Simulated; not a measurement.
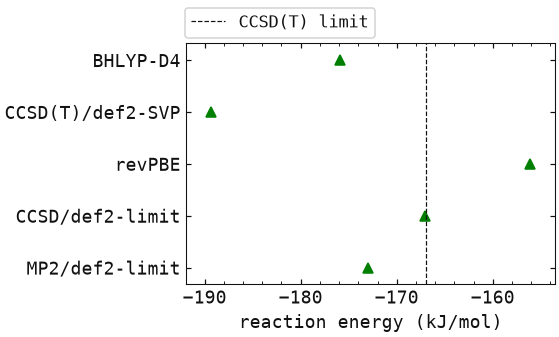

Electronic reaction energy of GaBH₂F₂ (F[BH][GaH][F]) + CH₅N (CN) → CH₅BFN (CNBF) + GaH₂F ([F][GaH2]) (SMILES in brackets) at several levels (functionals in def2-TZVPP unless a basis is named), isolated molecules at PBE0-D4 triple-zeta geometries, minima by their frequencies, no zero-point or thermal terms. The line is frozen-core CCSD(T) at the basis limit (MP2 extrapolated from triple and quadruple zeta, plus CCSD(T) less MP2 in a smaller set). No dispersion term is added to revPBE. The distance of CCSD(T)/def2-SVP to the limit includes basis error.

Q: Which level comes closest to the line (CCSD(T) limit), and which misses most?

A: Closest CCSD/def2-limit (−167.0 kJ/mol), against −167.0 kJ/mol; farthest CCSD(T)/def2-SVP (−189.3 kJ/mol).

Q: What range do the values span, the line included?

A: From −189.3 kJ/mol (CCSD(T)/def2-SVP) to −156.1 kJ/mol (revPBE).

Known limits of this run: no scalar relativity up to krypton; outer-core shells are correlated without core-valence functions, which makes the correlated values less sure; one conformer of each flexible molecule.
